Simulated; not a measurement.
# KTa3: structure types compared, part 3 of 4

2 trial structures of KTa3 are relaxed, then compared.

DFT PBE, scalar-relativistic, plane waves, PAW.

**8. Full relaxation (candidate B)**

The input, input.yaml:

```yaml
crystal:
  lattice:
    - [0.0, 3.460635394, 3.460635394]
    - [3.460635394, 0.0, 3.460635394]
    - [3.460635394, 3.460635394, 0.0]
  atoms:
    - { symbol: K, position: [0.0, 0.0, 0.0] }
    - { symbol: Ta, position: [0.5, 0.5, 0.5] }
    - { symbol: Ta, position: [0.25, 0.25, 0.25] }
    - { symbol: Ta, position: [0.75, 0.75, 0.75] }
basis:
  ecutwfc: 420
kpoints:
  mp_grid: { grid: [12, 12, 12] }
hamiltonian:
  xc: pbe
scf:
  occupations: { method: gaussian, width: 0.1 }
output:
  forces: true
  stress: true
  eigenvalues: true
  write_density: true
  write_potential: true
  elf: true
  volumetric_format: npy
relax:
  adjacent_minimum: "off"
  f_tol: 0.01
  max_steps: 80
  cell: { stress_tol: 0.05 }
```

Started as:

```sh
$ dft run input.yaml --threads 1 --pin off --max-ram 2560MiB --backend cpu --events-out ev --progress --plain --runs-dir out
```

Log:

```text
Warning: RAYON_NUM_THREADS=1 ignored (pool sized by the plan → 1); use --threads N
Engine: dft, aarch64-unknown-linux-gnu
Pseudopotentials: kind: paw
Pseudopotential: K, paw, valence charge 9, recommended cutoff 420 eV (normal), K.paw
Pseudopotential: Ta, paw, valence charge 13, recommended cutoff 420 eV (normal), Ta.paw
Functional definition: PBE
  parameter kappa = 0.804
  parameter beta = 0.06672455060314922
  exchange = pbe_x(kappa = kappa, mu = beta*pi^2/3)
  correlation = pbe_c(beta = beta)
Crystal: 4 atoms, lattice volume = 82.889 Å³
Basis set: ecut = 420 eV, 1639 PW (Γ), exchange–correlation on 72×72×72 points (8 copies of the dense FFT grid, shifted against one another)
Bands: 29, of which v1, the nominal top of the filled ones, is band 24 counted from 1 (23 counted from 0)
Symmetry: 48 space group operations
Space group: Fm-3m (ITA 225), of the structure as read, at distance tolerance 4.4e-5 Å
k-points: 72 of 1728
Non-local potential: K, projectors of the file, l = 0: 3, l = 1: 2, l = 2: 2
Non-local potential: Ta, projectors of the file, l = 0: 3, l = 1: 2, l = 2: 2, l = 3: 1
PAW form: soft (Blöchl's): semilocal exchange-correlation on the pseudo side does not see the compensation charge
PAW one-centre angular grid: K, 110 points (default); XC on 64 Gauss nodes
PAW one-centre angular grid: Ta, 590 points (default); XC on 64 Gauss nodes
Initial density: superposition of atomic densities (neutral atoms: chi_scale 0, normalization atom), corrected by the library's trained network
Initial wavefunctions: pseudopotential atomic-orbital guess
Functional: x = pbe(κ = 0.804, μ = 0.2195149727645171), c = pbe(β = 0.06672455060314922)
SCF iter   1: F=—  HF=-31328.741022 eV  |F-HF|=—  |Δ(HF+E_count)|=         —  Δρ=4.40e-3  dr2=9.24e-3  ethr=1.77e-3  ⟨swp⟩=5.5  Hψ=8847  notcnv=0
preconditioner: auto → Kerker (q_TF=auto, 2.491 Å⁻¹)  [metal: Δε(μ)=0.013 eV  Ē_g=6.273 eV  σ=0.100 eV  W_gap=0.07  n_scr=14 (ndim 8)  ℏωp=19.1 eV  f_vac=0.000  D(μ)=5.27/eV (n_scr^D=58)]
SCF iter   2: F=—  HF=-31328.739987 eV  |F-HF|=—  |Δ(HF+E_count)|=   1.04e-3  Δρ=2.58e-3  dr2=3.72e-3  ethr=1.92e-5  ⟨swp⟩=1.0  Hψ=2688  notcnv=0
SCF iter   3: F=—  HF=-31328.739617 eV  |F-HF|=—  |Δ(HF+E_count)|=   3.70e-4  Δρ=3.51e-4  dr2=1.82e-4  ethr=7.76e-6  ⟨swp⟩=2.9  Hψ=2884  notcnv=0
SCF iter   4: F=—  HF=-31328.739581 eV  |F-HF|=—  |Δ(HF+E_count)|=   3.61e-5  Δρ=1.06e-4  dr2=1.14e-5  ethr=3.79e-7  ⟨swp⟩=2.0  Hψ=2666  notcnv=0
SCF iter   5: F=—  HF=-31328.739571 eV  |F-HF|=—  |Δ(HF+E_count)|=   9.88e-6  Δρ=2.51e-5  dr2=6.62e-7  ethr=2.38e-8  ⟨swp⟩=2.0  Hψ=2828  notcnv=0
SCF iter   6: F=-31328.739571 eV  HF=-31328.739571 eV  |F-HF|=1.96e-8  |Δ(HF+E_count)|=   1.37e-7  Δρ=6.49e-6  dr2=3.90e-8  ethr=2.08e-10  ⟨swp⟩=9.5  Hψ=14032  notcnv=0
SCF 1 converged in 6 iterations: F = -31328.739571 eV  dr2 = 3.90e-8
relax step   1: F+E_penalty+E_count = -31328.73957112 eV  Δ(F+E_penalty+E_count) = +0.000e0 eV  max|allowed force component| = 1.780e-18 eV/Å  Δτ_max = 0.0000 Å  P = -0.440 GPa  Ω = 82.889 Å³  (6 SCF iters, dr2 threshold 1.00e-7 eV, accepted)
Crystal: 4 atoms, lattice volume = 82.031 Å³
Initial density: handed on by an earlier stage of this run
Initial wavefunctions: those handed on with the density
iter 1 solved again at ethr=1.46e-6 eV; its pass at ethr=3.10e-3 eV (dr2=7.00e-4 eV) is discarded
SCF iter   1: F=—  HF=-31328.739213 eV  |F-HF|=—  |Δ(HF+E_count)|=         —  Δρ=5.38e-4  dr2=6.52e-4  ethr=1.46e-6  ⟨swp⟩=2.0  Hψ=10622  notcnv=0
preconditioner: auto → Kerker (q_TF=auto, 2.495 Å⁻¹)  [metal: Δε(μ)=0.018 eV  Ē_g=6.295 eV  σ=0.100 eV  W_gap=0.10  n_scr=14 (ndim 8)  ℏωp=19.2 eV  f_vac=0.000  D(μ)=5.21/eV (n_scr^D=58)]
SCF iter   2: F=—  HF=-31328.739127 eV  |F-HF|=—  |Δ(HF+E_count)|=   8.62e-5  Δρ=2.86e-4  dr2=1.88e-4  ethr=1.36e-6  ⟨swp⟩=1.9  Hψ=2286  notcnv=0
SCF iter   3: F=—  HF=-31328.739073 eV  |F-HF|=—  |Δ(HF+E_count)|=   5.37e-5  Δρ=9.92e-5  dr2=2.17e-5  ethr=3.91e-7  ⟨swp⟩=2.0  Hψ=2651  notcnv=0
SCF iter   4: F=—  HF=-31328.739065 eV  |F-HF|=—  |Δ(HF+E_count)|=   7.97e-6  Δρ=2.52e-5  dr2=7.25e-7  ethr=4.53e-8  ⟨swp⟩=2.0  Hψ=2673  notcnv=0
iter 5 did not close the SCF: its close was put off for the readings that it lacked (scf_convergence_deferred on its scf_iter line)
SCF iter   5: F=-31328.739065 eV  HF=-31328.739065 eV  |F-HF|=1.55e-9  |Δ(HF+E_count)|=   6.27e-8  Δρ=4.70e-6  dr2=1.29e-8  ethr=1.51e-9  ⟨swp⟩=2.0  Hψ=2626  notcnv=0
SCF iter   6: F=-31328.739065 eV  HF=-31328.739065 eV  |F-HF|=2.18e-11  |Δ(HF+E_count)|=   3.42e-9  Δρ=7.59e-7  dr2=3.63e-10  ethr=2.68e-11  ⟨swp⟩=5.1  Hψ=11979  notcnv=0
SCF 2 converged in 6 iterations: F = -31328.739065 eV  dr2 = 3.63e-10
relax step   2: F+E_penalty+E_count = -31328.73906500 eV  Δ(F+E_penalty+E_count) = +5.061e-4 eV  max|allowed force component| = 8.204e-18 eV/Å  Δτ_max = 0.0000 Å  P = +0.706 GPa  Ω = 82.031 Å³  energy of the carried Pulay correction = +1.796e-4 eV  (6 SCF iters, dr2 threshold 4.00e-7 eV, rejected (line search))
Crystal: 4 atoms, lattice volume = 82.558 Å³
iter 1 solved again at ethr=5.68e-7 eV; its pass at ethr=3.10e-3 eV (dr2=2.72e-4 eV) is discarded
SCF iter   1: F=—  HF=-31328.740161 eV  |F-HF|=—  |Δ(HF+E_count)|=         —  Δρ=3.33e-4  dr2=2.53e-4  ethr=5.68e-7  ⟨swp⟩=2.0  Hψ=10600  notcnv=0
preconditioner: auto → Kerker (q_TF=auto, 2.493 Å⁻¹)  [metal: Δε(μ)=0.015 eV  Ē_g=6.289 eV  σ=0.100 eV  W_gap=0.09  n_scr=14 (ndim 8)  ℏωp=19.2 eV  f_vac=0.000  D(μ)=5.26/eV (n_scr^D=58)]
SCF iter   2: F=—  HF=-31328.740127 eV  |F-HF|=—  |Δ(HF+E_count)|=   3.41e-5  Δρ=1.77e-4  dr2=7.22e-5  ethr=5.26e-7  ⟨swp⟩=2.0  Hψ=2297  notcnv=0
SCF iter   3: F=—  HF=-31328.740102 eV  |F-HF|=—  |Δ(HF+E_count)|=   2.54e-5  Δρ=6.13e-5  dr2=8.44e-6  ethr=1.50e-7  ⟨swp⟩=2.0  Hψ=2654  notcnv=0
SCF iter   4: F=—  HF=-31328.740101 eV  |F-HF|=—  |Δ(HF+E_count)|=   1.19e-6  Δρ=1.57e-5  dr2=2.87e-7  ethr=1.76e-8  ⟨swp⟩=2.0  Hψ=2674  notcnv=0
SCF iter   5: F=—  HF=-31328.740102 eV  |F-HF|=—  |Δ(HF+E_count)|=   9.22e-7  Δρ=3.00e-6  dr2=5.33e-9  ethr=5.98e-10  ⟨swp⟩=2.0  Hψ=2627  notcnv=0
SCF iter   6: F=—  HF=-31328.740102 eV  |F-HF|=—  |Δ(HF+E_count)|=   1.29e-9  Δρ=4.85e-7  dr2=1.45e-10  ethr=1.11e-11  ⟨swp⟩=2.0  Hψ=2938  notcnv=0
SCF iter   7: F=-31328.740102 eV  HF=-31328.740102 eV  |F-HF|=0.00e0  |Δ(HF+E_count)|=  2.18e-11  Δρ=8.04e-8  dr2=4.86e-12  ethr=1.00e-12  ⟨swp⟩=5.1  Hψ=8531  notcnv=0
SCF 3 converged in 7 iterations: F = -31328.740102 eV  dr2 = 4.86e-12
relax step   3: F+E_penalty+E_count = -31328.74010173 eV  Δ(F+E_penalty+E_count) = -5.306e-4 eV  max|allowed force component| = 4.048e-18 eV/Å  Δτ_max = 0.0000 Å  P = -0.004 GPa  Ω = 82.558 Å³  energy of the carried Pulay correction = +6.920e-5 eV  (7 SCF iters, accepted)
Initial wavefunctions: pseudopotential atomic-orbital guess (no wavefunctions were taken with the density)
iter 1 solved again at ethr=6.02e-9 eV; its pass at ethr=3.10e-3 eV (dr2=2.89e-6 eV) is discarded
SCF iter   1: F=—  HF=-31328.740028 eV  |F-HF|=—  |Δ(HF+E_count)|=         —  Δρ=6.85e-6  dr2=4.43e-9  ethr=6.02e-9  ⟨swp⟩=3.7  Hψ=15422  notcnv=0
preconditioner: auto → Kerker (q_TF=auto, 2.493 Å⁻¹)  [metal: Δε(μ)=0.016 eV  Ē_g=6.284 eV  σ=0.100 eV  W_gap=0.09  n_scr=14 (ndim 8)  ℏωp=19.2 eV  f_vac=0.000  D(μ)=5.26/eV (n_scr^D=58)]
SCF iter   2: F=—  HF=-31328.740023 eV  |F-HF|=—  |Δ(HF+E_count)|=   5.07e-6  Δρ=3.60e-6  dr2=1.22e-9  ethr=9.23e-12  ⟨swp⟩=2.3  Hψ=3103  notcnv=0
iter 3 did not close the SCF: its close was put off for the readings that it lacked (scf_convergence_deferred on its scf_iter line)
SCF iter   3: F=-31328.740023 eV  HF=-31328.740023 eV  |F-HF|=2.55e-11  |Δ(HF+E_count)|=   1.62e-9  Δρ=1.75e-7  dr2=3.05e-11  ethr=2.55e-12  ⟨swp⟩=2.1  Hψ=3672  notcnv=0
iter 4 did not close the SCF: its close was put off for the readings that it lacked (scf_convergence_deferred on its scf_iter line)
SCF iter   4: F=-31328.740023 eV  HF=-31328.740023 eV  |F-HF|=3.64e-12  |Δ(HF+E_count)|=    0.00e0  Δρ=8.58e-8  dr2=4.60e-12  ethr=1.00e-12  ⟨swp⟩=1.0  Hψ=2088  notcnv=0
iter 5 did not close the SCF: its close was put off for the readings that it lacked (scf_convergence_deferred on its scf_iter line)
SCF iter   5: F=-31328.740023 eV  HF=-31328.740023 eV  |F-HF|=1.82e-11  |Δ(HF+E_count)|=  3.64e-12  Δρ=1.22e-8  dr2=1.85e-13  ethr=1.00e-12  ⟨swp⟩=1.0  Hψ=2088  notcnv=0
iter 6 did not close the SCF: its close was put off for the readings that it lacked (scf_convergence_deferred on its scf_iter line)
SCF iter   6: F=-31328.740023 eV  HF=-31328.740023 eV  |F-HF|=3.64e-12  |Δ(HF+E_count)|=  3.64e-12  Δρ=1.64e-9  dr2=1.84e-15  ethr=1.00e-12  ⟨swp⟩=1.0  Hψ=2088  notcnv=0
SCF iter   7: F=-31328.740023 eV  HF=-31328.740023 eV  |F-HF|=0.00e0  |Δ(HF+E_count)|=  7.28e-12  Δρ=6.72e-10  dr2=6.04e-16  ethr=1.00e-12  ⟨swp⟩=3.0  Hψ=5482  notcnv=0
SCF 4 converged in 7 iterations: F = -31328.740023 eV  dr2 = 6.04e-16
relax step   4: F+E_penalty+E_count = -31328.74002319 eV  Δ(F+E_penalty+E_count) = +7.854e-5 eV  max|allowed force component| = 5.891e-18 eV/Å  Δτ_max = 0.0000 Å  P = -0.005 GPa  Ω = 82.558 Å³  stress off target by 5.26e-3 GPa  SCF on the basis re-selected at this cell (its energy is not comparable with the rows above)  (7 SCF iters)
basis re-selected at this cell: Δ(F+E_penalty+E_count) = +7.854e-5 eV, ΔP = -0.001 GPa vs the last step (what re-selecting the basis moved, of the pressure what is left beyond the Pulay correction that the steps carried, after the strain that the cell walked since its last selection, with what the two solves' SCF thresholds leave and, on support functions, any second-order correction that the steps lacked; it is no measure of the basis error at this ecutwfc). This SCF's stress stands 5.26e-3 GPa from its target on what of the cell is left free (relax.cell.stress_tol is 5.00e-2 GPa) and its largest allowed force component is 5.89e-18 eV/Å (relax.f_tol is 1.00e-2 eV/Å): within both
SCF converged after 7 iterations
Free energy (F): -31328.740023 eV
Harris-Foulkes:  -31328.740023 eV  (|F-HF|=0.00e0)
Internal energy: -31328.713746 eV  (E = F + TS)
E sigma→0 (E₀):  -31328.726885 eV
Entropy (-TS):   -0.026277 eV (-6.569 meV/atom)
Fermi energy:    14.534503 eV
--- Per-component energies (eV) ---
  E_band       = -488.806492
  E_kinetic    = 1348.388850
  E_local      = -2371.932006  (includes V_loc(G=0)·N_el)
  E_nonlocal   = 57.831441
  E_hartree    = 807.830615
  E_xc         = -787.207542
  E_vxc        = -772.808427  (∫ρ·V_xc dr)
  E_paw        = -25970.585118  (= ΣΔE_a)
  E_vpaw       = -365.948064  (= ΣTr[D̂ρ^β])
  E_aug_tail   = 0.000484  (compensation charges beyond the density's cutoff)
  E_ewald      = -4413.040469
  E_smearing   = -0.026277  (= −TS)
  E_closure    = -0.000000  (closes the sum)
  Σ components = -31328.740023   (vs F -31328.740023, Δ=0.00e0)
--- Forces (eV/Å), atoms counted from 1 ---
  atom   1  K     -0.00000000     0.00000000     0.00000000
  atom   2  Ta     0.00000000    -0.00000000    -0.00000000
  atom   3  Ta     0.00000000    -0.00000000    -0.00000000
  atom   4  Ta    -0.00000000     0.00000000     0.00000000
  max |Σ_I F_I| component: 1.45e-19 eV/Å
--- Stress (GPa, compression-positive) ---
       -0.005263       0.000000       0.000000
        0.000000      -0.005263       0.000000
        0.000000       0.000000      -0.005263
  P = ⅓ Tr σ = -0.0053 GPa (-0.053 kbar)
--- Band table (eV; the first three rows and the last of 72) ---
  k-point 0: bands = ["-53.3050", "-53.2920", "-52.4729", "-19.8291", "-19.8291", "-19.8291", "-19.7730", "-19.7730", "-19.7730", "-18.9450", "-18.9450", "-18.9450", "-15.3025", "0.9010", "0.9010", "0.9010", "8.1647", "11.8912", "11.8912", "13.9785", "13.9785", "13.9785", "14.0358", "14.0358", "14.0358", "16.5256", "16.5256", "16.5256", "18.2439"]
  k-point 1: bands = ["-53.3047", "-53.2922", "-52.4730", "-19.8352", "-19.8297", "-19.8297", "-19.7735", "-19.7735", "-19.7666", "-18.9465", "-18.9439", "-18.9439", "-15.3008", "0.8931", "0.9010", "0.9010", "8.2744", "11.9562", "11.9562", "13.6870", "13.8840", "13.8840", "14.1208", "14.1208", "14.1377", "16.4567", "16.4567", "16.5078", "18.2019"]
  k-point 2: bands = ["-53.3039", "-53.2927", "-52.4732", "-19.8445", "-19.8313", "-19.8313", "-19.7750", "-19.7750", "-19.7571", "-18.9500", "-18.9408", "-18.9408", "-15.2962", "0.8730", "0.9011", "0.9011", "8.5892", "12.1453", "12.1453", "13.3242", "13.7840", "13.7840", "13.9755", "14.1948", "14.1948", "16.2447", "16.2447", "16.5112", "18.1141"]
  k-point 71: bands = ["-53.2976", "-53.2976", "-52.4749", "-19.9320", "-19.8487", "-19.8222", "-19.8222", "-19.7137", "-19.7128", "-18.9480", "-18.9480", "-18.9127", "-15.2743", "0.8603", "0.8603", "0.9143", "11.2874", "11.5745", "11.5745", "12.9154", "13.9989", "14.0295", "14.0295", "14.7919", "14.7919", "15.0349", "15.2500", "15.7045", "17.7348"]
--- Relaxed structure (3 steps of the walk, 2 accepted, 1 SCFs on fresh bases) ---
  F+E_penalty+E_count = -31328.74002319 eV   max|allowed force component| = 5.891e-18 eV/Å   (the final SCF, on the basis selected at the relaxed cell)
  cell:  # Å, volume = 82.5575 Å³
    - [1.7833802115134564e-34, 3.4560144431894964, 3.4560144431894964]
    - [3.4560144431894964, -1.2738430082238973e-34, 3.4560144431894964]
    - [3.4560144431894964, 3.4560144431894964, -1.7833802115134564e-34]
  atoms:
    - { symbol: K, position: [-1.2110860211569276e-36, 9.302872989440791e-37, 1.1892901525980675e-36] }
    - { symbol: Ta, position: [0.49999999999999994, 0.49999999999999994, 0.49999999999999994] }
    - { symbol: Ta, position: [0.24999999999999997, 0.24999999999999997, 0.24999999999999997] }
    - { symbol: Ta, position: [0.7499999999999999, 0.7499999999999999, 0.7499999999999999] }
```

Run time: 52 s. Hardware: 1 thread of Arm Neoverse V1, shared host; peak memory 0.42 GiB.

The steps of the relaxation:

| step | energy from step 1 (eV/cell) | largest force component (eV/Å) | pressure (GPa) | volume (Å³) |
| --- | --- | --- | --- | --- |
| 1 | 0.0000 | 0.0000 | -0.44 | 82.89 |
| 2 | 0.0005 | 0.0000 | 0.71 | 82.03 |
| 3 | -0.0005 | 0.0000 | 0.00 | 82.56 |
| 4 | -0.0005 | 0.0000 | -0.01 | 82.56 |

Step 1 is the start. Step 4 repeats the geometry before it on a plane-wave basis chosen anew for that cell, so its energy need not be comparable with the rows above. Step 2 was tried and not accepted.

Lengths and angles in the start's conventional setting:

|  | before | after | change |
| --- | --- | --- | --- |
| a (Å) | 6.921 | 6.912 | -0.1 % |
| b (Å) | 6.921 | 6.912 | -0.1 % |
| c (Å) | 6.921 | 6.912 | -0.1 % |
| volume (Å³/atom) | 20.72 | 20.64 | -0.4 % |
| shortest distance (Å) | 2.997 | 2.993 | -0.1 % |
| space group (0.01 Å) | Fm-3m | Fm-3m | same |

Forces and stress were held to the start's 48 operations: a distortion of lower symmetry was not tested.

The maps below are laid out on this run's own conventional cell (a, b, c = 6.912, 6.912, 6.912 Å).

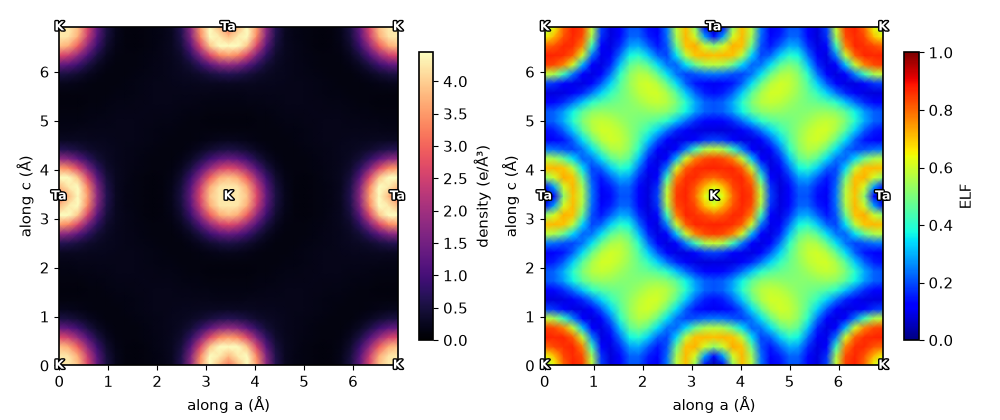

Density (left) and ELF (right) in a lattice plane of the grid's cell (edges 6.91 and 6.91 Å, at 0.000 of the third edge), which holds K and Ta. Only atoms in the plane are labelled. Both are smooth fields of the valence electrons: close to the nuclei they are not physical.

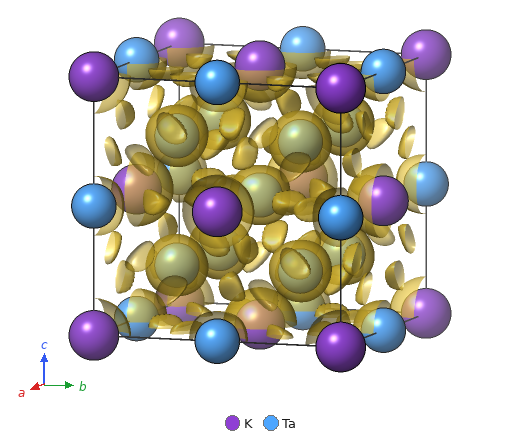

Surface of ELF = 0.54, drawn in one cell.

The highest ELF values outside the cores: 0.60 between the atoms, 1.8 Å from Ta.

**9. Reference for the rattle test (candidate B)**

The input, input.yaml:

```yaml
crystal:
  lattice:
    - [-3.4560144432, 0.0, -3.4560144432]
    - [-3.4560144432, -3.4560144432, 0.0]
    - [-6.9120288864, 3.4560144432, 3.4560144432]
  atoms:
    - { symbol: K, position: [0.5, 0.5, 0.5] }
    - { symbol: K, position: [1.0, 1.0, 0.0] }
    - { symbol: Ta, position: [0.25, 0.25, 0.25] }
    - { symbol: Ta, position: [0.75, 0.75, 0.75] }
    - { symbol: Ta, position: [0.625, 0.625, 0.125] }
    - { symbol: Ta, position: [0.125, 0.125, 0.625] }
    - { symbol: Ta, position: [0.875, 0.875, 0.375] }
    - { symbol: Ta, position: [0.375, 0.375, 0.875] }
basis:
  ecutwfc: 420
kpoints:
  mp_grid: { grid: [6, 6, 6] }
hamiltonian:
  xc: pbe
scf:
  occupations: { method: gaussian, width: 0.1 }
output:
  forces: true
  stress: true
  eigenvalues: true
```

Started as:

```sh
$ dft run input.yaml --threads 1 --pin off --max-ram 2560MiB --backend cpu --events-out ev --progress --plain --runs-dir out
```

Log (excerpt; [...] marks lines left out):

```text
Warning: RAYON_NUM_THREADS=1 ignored (pool sized by the plan → 1); use --threads N
[...]
Pseudopotentials: kind: paw
Pseudopotential: K, paw, valence charge 9, recommended cutoff 420 eV (normal), K.paw
Pseudopotential: Ta, paw, valence charge 13, recommended cutoff 420 eV (normal), Ta.paw
Functional definition: PBE
[...]
Crystal: 8 atoms, lattice volume = 165.115 Å³
[...]
  atom   5  Ta     0.00671982    -0.00671982    -0.00671982
  atom   6  Ta     0.00671982    -0.00671982    -0.00671982
  atom   7  Ta    -0.00671982     0.00671982     0.00671982
  atom   8  Ta    -0.00671982     0.00671982     0.00671982
[...]
--- Stress (GPa, compression-positive) ---
       -0.108346      -0.008989      -0.008989
       -0.008989      -0.108346       0.008989
       -0.008989       0.008989      -0.108346
  P = ⅓ Tr σ = -0.1083 GPa (-1.083 kbar)
--- Band table (eV; the first three rows and the last of 32) ---
[...]
```

Wall time 19 s (1 thread of Arm Neoverse V1, shared host); peak memory 0.51 GiB.

The cell is 2 times the relaxed one, so that distortions of longer period can show.

(Part 3 of 4 ends here.)
